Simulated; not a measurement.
**Single-point calculation of La3Sb3HN**

System: La3Sb3HN (slab, 8 atoms in the cell).
Method: DFT, r2SCAN, plane waves, PAW, no spin polarisation.

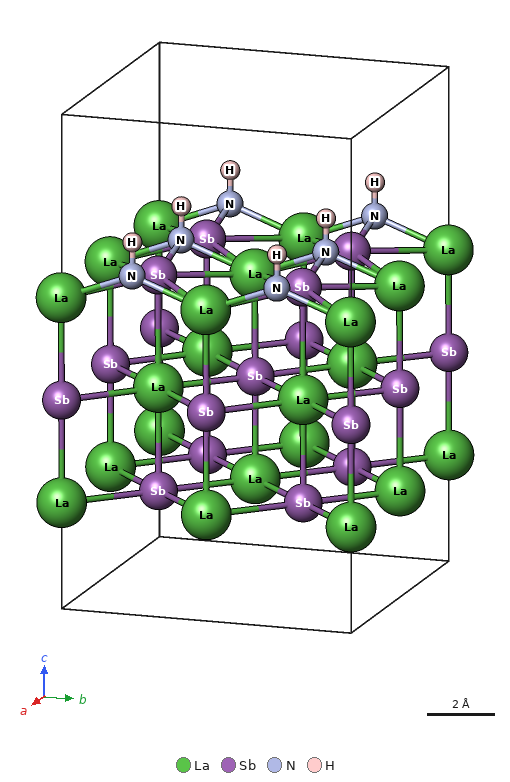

Figure 1. The structure (ball-and-stick view of the 2 × 2 repeat of the cell, with the vacuum cut short, seen slightly off an axis).

Key numbers

- outcome: converged
- electrons treated: 84
- free energy: −38699.6730 eV
- Fermi energy: 2.040 eV
- gap on the k-point mesh: none (metallic)
- largest force (length of the vector): 0.431 eV/Å
- hardware: 4 threads of Arm Neoverse V1, 24 GiB of memory available, shared host
- wall time: 30 s (CPU time 2 min)
- peak memory: 1.6 GiB

Notes

Settings chosen away from the usual ones: hamiltonian.xc set to r2scan (from pbesol). These settings are looser than, or depart from, a standard set-up, so the numbers are not reference values for this system. The program warns: the cutoff is below the recommended one.

Input
```yaml
crystal:
  lattice:
    - [4.5630778763, 0.0, 0.0]
    - [0.0, 4.5630778763, 0.0]
    - [0.0, 0.0, 26.4531666188]
  atoms:
    - { symbol: La, position: [0.0, 0.0, 0.3213225895] }
    - { symbol: Sb, position: [0.5, 0.5, 0.3213225895] }
    - { symbol: La, position: [0.5004950797, 0.4993186403, 0.4417372145] }
    - { symbol: Sb, position: [-0.0001289753, -0.0006317615, 0.4408086142] }
    - { symbol: La, position: [0.0070593772, -0.0016508843, 0.5606847653] }
    - { symbol: Sb, position: [0.5090977774, 0.4983219995, 0.5732417251] }
    - { symbol: "N", position: [0.0339681674, 0.4983419035, 0.5941648464] }
    - { symbol: H, position: [0.027712425, 0.4982334436, 0.633114657] }
basis:
  ecutwfc: 420
kpoints:
  mp_grid: { grid: [6, 6, 1] }
hamiltonian:
  xc: r2scan
scf:
  occupations: { method: gaussian, width: 0.1 }
output:
  forces: true
  eigenvalues: true
efield:
  axis: 3
  dipole_correction: true
  ramp_width: 0.04
```

Launched with:
```bash
dft run input.yaml --threads 4 --pin off --max-ram 10240MiB --backend cpu --events-out ev --progress --plain --runs-dir out
```

Output
```
Warning: basis.ecutwfc = 420 eV is below the records' recommended 500 eV, and the density's cutoff is lower with it unless basis.ecutrho_ratio is high enough to keep the records' density cutoff: compare with a run at a higher cutoff
Engine: dft, aarch64-unknown-linux-gnu
Pseudopotentials: kind: paw
Pseudopotential: La, paw, valence charge 11, recommended cutoff 500 eV (meta_gga), La.paw
Pseudopotential: Sb, paw, valence charge 15, recommended cutoff 500 eV (meta_gga), Sb.paw
Pseudopotential: N, paw, valence charge 5, recommended cutoff 500 eV (meta_gga), N.paw
Pseudopotential: H, paw, valence charge 1, recommended cutoff 500 eV (meta_gga), H.paw
Functional definition: r2SCAN
  parameter k0 = 0.174
  parameter k1 = 0.065
  parameter a1 = 4.9479
  exchange = r2scan_x(k0 = k0, k1 = k1, a1 = a1)
  correlation = r2scan_c
Crystal: 8 atoms, lattice volume = 550.799 Å³
Basis set: ecut = 420 eV, 10801 PW (Γ), exchange–correlation on 128×128×720 points (64 copies of the dense FFT grid, shifted against one another)
Bands: 51, of which v1, the nominal top of the filled ones, is band 42 counted from 1 (41 counted from 0)
Symmetry: 1 space group operations
Space group: P1 (ITA 1), of the structure as read, at distance tolerance 8.2e-5 Å
k-points: 20 of 36 (time reversal used)
Non-local potential: La, projectors of the file, l = 0: 3, l = 1: 2, l = 2: 2, l = 3: 3
Non-local potential: Sb, projectors of the file, l = 0: 2, l = 1: 2, l = 2: 2, l = 3: 2
Non-local potential: N, projectors of the file, l = 0: 2, l = 1: 2, l = 2: 1
Non-local potential: H, projectors of the file, l = 0: 2, l = 1: 1
PAW form: soft (Blöchl's): semilocal exchange-correlation on the pseudo side does not see the compensation charge
PAW frozen core: La, regenerated for the run's functional (the file was generated under x = pbe(κ = 0.804, μ = 0.2195149727645171), c = pbe(β = 0.06672455060314922))
PAW frozen core: Sb, regenerated for the run's functional (the file was generated under x = pbe(κ = 0.804, μ = 0.2195149727645171), c = pbe(β = 0.06672455060314922))
PAW frozen core: N, regenerated for the run's functional (the file was generated under x = pbe(κ = 0.804, μ = 0.2195149727645171), c = pbe(β = 0.06672455060314922))
PAW one-centre angular grid: La, 974 points (default); XC on 160 Gauss nodes
PAW one-centre angular grid: Sb, 590 points (default); XC on 160 Gauss nodes
PAW one-centre angular grid: N, 302 points (default); XC on 160 Gauss nodes
PAW one-centre angular grid: H, 302 points (default); XC on 160 Gauss nodes
Initial density: superposition of atomic densities (neutral atoms: chi_scale 0, normalization atom), corrected by the library's trained network
Initial wavefunctions: pseudopotential atomic-orbital guess
Functional: x = r2scan, c = r2scan; τ floored in thin density (d = 2e-4 eV/Å³)
SCF iter   1: F=—  HF=-38699.595657 eV  |F-HF|=—  |Δ(HF+E_count)|=         —  Δρ=5.63e-3  dr2=3.47e-1  dr2_τ=1.19e-1  ethr=1.77e-3  p=-0.009 e·Å  D=-2.85e-3 V/Å  ΔV_dip=0.08 eV  dr2_dipole=8.84e-3  V_vac-E_F(+/−)=3.20/3.12 eV  ⟨swp⟩=9.8  Hψ=4888  notcnv=0
efield: sawtooth ramp at fractional position 0.9572 (placed from the atoms, in the widest stretch of the axis that holds none; the zero of the levels goes with the place), width 0.0400; the density the first Hamiltonian is built on has a dipole p = -0.009 e·Å; the dipole correction subtracts the counter field D = -2.85e-3 V/Å, which shifts the + side's vacuum level by +0.08 eV against the − side's; the planar-averaged density in the ramp window peaks in size at 8.1e-6 e/Å³
preconditioner: auto → LDOS  [metal: Δε(μ)=0.057 eV  Ē_g=5.897 eV  σ=0.100 eV  W_gap=0.31  n_scr=80 (ndim 8)  ℏωp=8.4 eV  f_vac=0.579  D(μ)=1.40/eV (n_scr^D=4)  β→1.0]
SCF iter   2: F=—  HF=-38699.775995 eV  |F-HF|=—  |Δ(HF+E_count)|=   1.80e-1  Δρ=5.11e-3  dr2=3.63e-1  dr2_τ=7.34e-3  ethr=4.13e-4  p=0.070 e·Å  D=2.30e-2 V/Å  ΔV_dip=-0.61 eV  dr2_dipole=3.25e-2  V_vac-E_F(+/−)=2.93/3.54 eV  ⟨swp⟩=7.5  Hψ=2784  notcnv=0  defer=41
SCF iter   3: F=—  HF=-38699.672525 eV  |F-HF|=—  |Δ(HF+E_count)|=   1.03e-1  Δρ=8.42e-4  dr2=9.21e-3  dr2_τ=2.16e-4  ethr=4.13e-4  p=0.031 e·Å  D=1.01e-2 V/Å  ΔV_dip=-0.27 eV  dr2_dipole=1.42e-4  V_vac-E_F(+/−)=2.98/3.25 eV  ⟨swp⟩=5.5  Hψ=2278  notcnv=0  defer=80
SCF iter   4: F=—  HF=-38699.673063 eV  |F-HF|=—  |Δ(HF+E_count)|=   5.37e-4  Δρ=3.03e-4  dr2=1.62e-3  dr2_τ=5.10e-5  ethr=1.10e-5  p=0.037 e·Å  D=1.22e-2 V/Å  ΔV_dip=-0.32 eV  dr2_dipole=1.31e-4  V_vac-E_F(+/−)=2.99/3.31 eV  ⟨swp⟩=2.7  Hψ=1789  notcnv=0  defer=78
SCF iter   5: F=—  HF=-38699.672935 eV  |F-HF|=—  |Δ(HF+E_count)|=   1.27e-4  Δρ=1.29e-4  dr2=3.42e-4  dr2_τ=9.04e-6  ethr=1.93e-6  p=0.034 e·Å  D=1.11e-2 V/Å  ΔV_dip=-0.29 eV  dr2_dipole=7.14e-6  V_vac-E_F(+/−)=2.98/3.28 eV  ⟨swp⟩=2.1  Hψ=1639  notcnv=0  defer=78
SCF iter   6: F=—  HF=-38699.672889 eV  |F-HF|=—  |Δ(HF+E_count)|=   4.69e-5  Δρ=3.85e-5  dr2=1.16e-5  dr2_τ=5.84e-7  ethr=4.07e-7  p=0.035 e·Å  D=1.15e-2 V/Å  ΔV_dip=-0.30 eV  dr2_dipole=1.70e-6  V_vac-E_F(+/−)=2.98/3.29 eV  ⟨swp⟩=2.0  Hψ=1522  notcnv=0  defer=78
SCF iter   7: F=—  HF=-38699.672977 eV  |F-HF|=—  |Δ(HF+E_count)|=   8.86e-5  Δρ=1.57e-5  dr2=1.47e-6  dr2_τ=5.41e-8  ethr=1.38e-8  p=0.035 e·Å  D=1.14e-2 V/Å  ΔV_dip=-0.30 eV  dr2_dipole=5.90e-8  V_vac-E_F(+/−)=2.98/3.29 eV  ⟨swp⟩=2.0  Hψ=1819  notcnv=0  defer=78
SCF iter   8: F=—  HF=-38699.672979 eV  |F-HF|=—  |Δ(HF+E_count)|=   1.60e-6  Δρ=5.04e-6  dr2=2.30e-7  dr2_τ=6.56e-9  ethr=1.75e-9  p=0.035 e·Å  D=1.14e-2 V/Å  ΔV_dip=-0.30 eV  dr2_dipole=1.55e-8  V_vac-E_F(+/−)=2.98/3.29 eV  ⟨swp⟩=2.0  Hψ=1679  notcnv=0  defer=78
SCF iter   9: F=-38699.672979 eV  HF=-38699.672979 eV  |F-HF|=1.51e-8  |Δ(HF+E_count)|=   1.56e-7  Δρ=1.32e-6  dr2=1.15e-8  dr2_τ=4.45e-10  ethr=1.19e-10  p=0.035 e·Å  D=1.14e-2 V/Å  ΔV_dip=-0.30 eV  dr2_dipole=2.74e-10  V_vac-E_F(+/−)=2.98/3.29 eV  ⟨swp⟩=22.4  Hψ=6454  notcnv=0
SCF 1 converged in 9 iterations: F = -38699.672979 eV  dr2 = 1.15e-8
  greatest PAW one-centre occupation: 0.994 electrons in one spin orbital (limit 2), on the Sb atom at site 5 (counted from 0), in its partial waves of l = 2
```

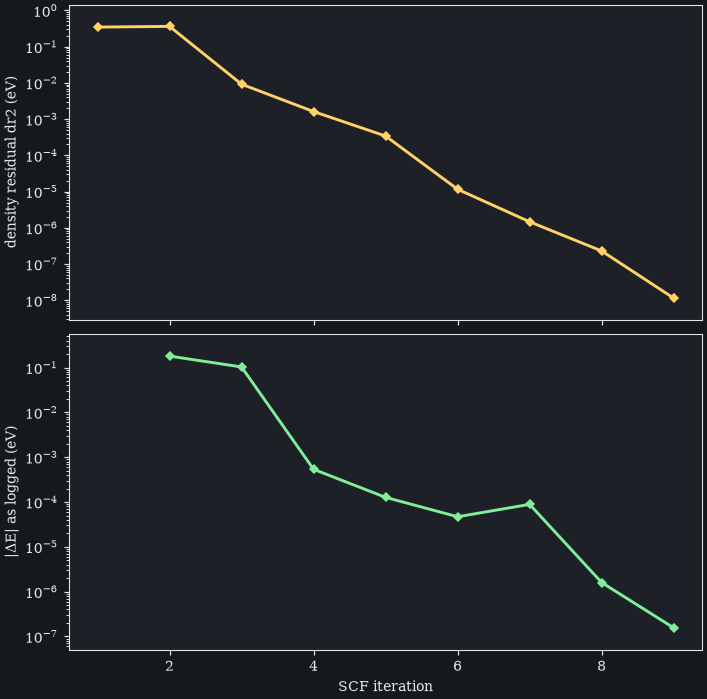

Figure 2. Convergence of the self-consistent field: density residual dr2 and size of the energy change against the SCF iteration. The residual falls almost steadily, with no more than small rises.

```
SCF converged after 9 iterations
Free energy (F): -38699.672979 eV
Harris-Foulkes:  -38699.672979 eV  (|F-HF|=1.51e-8)
Internal energy: -38699.665429 eV  (E = F + TS)
E sigma→0 (E₀):  -38699.669204 eV
Entropy (-TS):   -0.007550 eV (-0.944 meV/atom)
Fermi energy:    2.040016 eV
Dipole field:    D = 0.011422 V/Å  (p = 0.034769 e·Å, saw-weighted, corrected)
Work function:   Φ+ = 2.9833 eV   Φ− = 3.2855 eV
Levels:          The Fermi level and band energies are counted from a zero that moves with the ramp; work functions are not
--- Per-component energies (eV) ---
  E_band       = -1362.897488
  E_kinetic    = 1343.203773
  E_local      = -60245.623772  (includes V_loc(G=0)·N_el)
  E_nonlocal   = 1422.524289
  E_hartree    = 29345.986144
  E_xc         = -848.413508
  E_vxc        = -888.292436  (∫ρ·V_xc dr)
  E_paw        = -30253.234109  (= ΣΔE_a)
  E_vpaw       = -1738.300249  (= ΣTr[D̂ρ^β])
  E_aug_tail   = -0.001202  (compensation charges beyond the density's cutoff)
  E_vtau       = 51.045960  (kinetic-family band-sum trace: ∫τ·v_τ [+ j·A + Jᵃ·Aᵃ] dr)
  E_efield     = 0.000199  (sawtooth field / dipole correction)
  E_vefield    = 0.571675  (∫n·V_field dr)
  E_ewald      = 20534.198676
  E_core_change = 1.694084  (= ΣΔE_core)
  E_smearing   = -0.007550  (= −TS)
  E_closure    = -0.000000  (closes the sum)
  Σ components = -38699.672979   (vs F -38699.672979, Δ=0.00e0)
--- Forces (eV/Å), atoms counted from 1 ---
  atom   1  La    -0.00215005    -0.00180950     0.03530010
  atom   2  Sb     0.00213520    -0.00100399    -0.43116955
  atom   3  La    -0.00154587     0.00012548     0.02460254
  atom   4  Sb     0.00016034    -0.00004122     0.02898132
  atom   5  La    -0.02200562     0.00080035     0.17809128
  atom   6  Sb    -0.09086872     0.00087726     0.20447985
  atom   7  N      0.09241814     0.00008725     0.38176795
  atom   8  H      0.02183233     0.00097712    -0.42199894
  max |Σ_I F_I| component: 5.46e-5 eV/Å
--- Band table (eV; the first three rows and the last of 20) ---
  k-point 0: bands = ["-32.2986", "-32.1005", "-31.8463", "-27.4068", "-27.3425", "-27.3349", "-27.1322", "-27.1228", "-26.8568", "-26.8480", "-26.8187", "-26.8185", "-26.8160", "-26.5486", "-26.5472", "-26.5244", "-26.5236", "-26.5147", "-16.0200", "-15.7300", "-15.4872", "-15.4864", "-15.4083", "-15.3723", "-15.3669", "-15.3124", "-15.1464", "-14.4583", "-7.5532", "-7.2085", "-7.0439", "-4.2787", "-3.5020", "-1.3709", "-0.3710", "0.0967", "0.9680", "1.1421", "1.1512", "1.5096", "1.5947", "1.6723", "1.7917", "2.4290", "3.2680", "3.4169", "3.6260", "3.7082", "3.7300", "3.8764", "3.9497"]
  k-point 1: bands = ["-32.2964", "-32.0983", "-31.8417", "-27.4075", "-27.3425", "-27.3356", "-27.1320", "-27.1229", "-26.8575", "-26.8489", "-26.8189", "-26.8185", "-26.8155", "-26.5493", "-26.5481", "-26.5243", "-26.5238", "-26.5142", "-16.3574", "-15.7294", "-15.5542", "-15.4730", "-15.4456", "-15.3938", "-15.3547", "-15.3020", "-15.1316", "-14.0386", "-7.3671", "-7.0832", "-6.8673", "-4.1623", "-3.6271", "-1.5474", "-0.4084", "-0.1387", "0.4358", "0.6083", "0.6567", "0.8506", "0.9835", "1.0146", "2.4312", "2.9615", "3.2223", "3.4144", "3.5905", "3.8346", "3.8699", "3.9220", "3.9411"]
  k-point 2: bands = ["-32.2921", "-32.0939", "-31.8322", "-27.4087", "-27.3425", "-27.3369", "-27.1317", "-27.1232", "-26.8590", "-26.8506", "-26.8193", "-26.8185", "-26.8144", "-26.5508", "-26.5499", "-26.5243", "-26.5242", "-26.5130", "-16.8256", "-15.7393", "-15.6557", "-15.5178", "-15.4442", "-15.3862", "-15.3302", "-15.2875", "-15.1020", "-13.4806", "-6.9415", "-6.7741", "-6.4774", "-4.0237", "-3.6827", "-2.0445", "-1.1107", "-0.8583", "-0.2742", "-0.0405", "-0.0272", "0.2676", "0.2727", "0.8251", "3.3285", "3.3557", "3.3860", "3.6104", "3.7782", "3.8567", "3.8813", "3.9032", "3.9344"]
  k-point 19: bands = ["-32.2867", "-32.0886", "-31.8245", "-27.3963", "-27.3442", "-27.3286", "-27.1311", "-27.1233", "-26.8580", "-26.8408", "-26.8193", "-26.8191", "-26.8115", "-26.5496", "-26.5404", "-26.5250", "-26.5242", "-26.5101", "-16.9233", "-15.6884", "-15.6248", "-15.6241", "-15.4902", "-15.4862", "-15.3890", "-15.3247", "-15.2580", "-13.2385", "-8.1494", "-7.1679", "-6.7840", "-4.5269", "-1.8268", "-0.8339", "-0.0180", "-0.0077", "0.1708", "0.3065", "0.6262", "0.7283", "0.9741", "1.8655", "2.0004", "2.6430", "3.3199", "3.3993", "3.8507", "3.8850", "3.9318", "3.9674", "3.9682"]
```
